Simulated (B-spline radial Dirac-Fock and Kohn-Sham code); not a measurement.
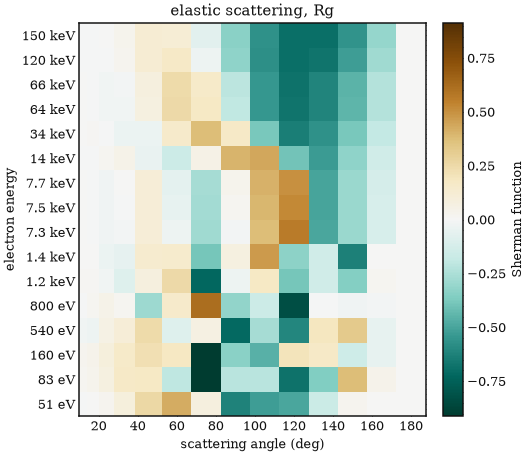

**Figure.** A map of the Sherman function for elastic electron scattering over angle and energy (one row an energy, not to scale). It refers to the roentgenium atom. Method: Dirac partial waves in the static Dirac–Fock field with Furness–McCarthy exchange, no polarisation or absorption (computed with a B-spline radial code).

Describe what the figure shows.

The largest polarisation on this grid is S = −0.91 at 155 eV and 75°. At the highest energy, 146 keV, the extreme is −0.70 near 120°. The model is rough under about 200 eV.
